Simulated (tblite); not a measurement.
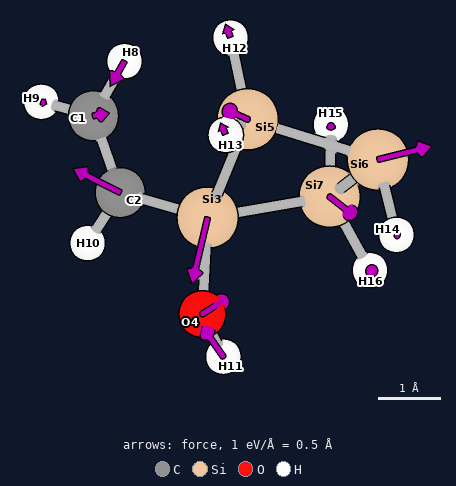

Starting geometry of C$_{2}$H$_{9}$OSi$_{4}$ (multiplicity 2) with the computed forces as purple arrows. A ball-and-stick model, seen at a tilt.

These are results of tblite 0.8.0, GFN2-xTB geometry optimisation, gas phase, not measurements. 

What follows when this structure is relaxed?

It isn't relaxed: the largest force vector, on O4, is 2.46 eV/Å. The final displacements have little in common with the starting forces (cosine between the two patterns 0.09). The energy falls by 107.2 kJ/mol in 122 geometry steps. The atom that moves furthest after the best rigid fit is H14 (2.02 Å). By element the largest moves are H 2.02 Å, Si 0.66 Å, O 0.34 Å, C 0.33 Å. Near-neighbour distances that change, for instance: Si5–Si7 3.056 → 3.413 Å, Si3–Si5 2.237 → 2.345 Å, Si3–Si7 2.251 → 2.355 Å, Si3–O4 1.737 → 1.647 Å. Bond angles that change, for instance: Si5–Si6–H14 109.2° → 124.3°, Si7–Si6–H14 108.5° → 123.1°, H12–Si5–H13 116.0° → 102.3°. Among other motions, torsion angles change about Si3–O4 by about 35°, C2–Si3 by about 20°.

The GFN2-xTB geometry optimisation behind this (16 atoms in its input) took 1.1 s of wall time on one thread of Arm Neoverse V2, with a peak memory of 0.18 GiB. The host was shared with other jobs.
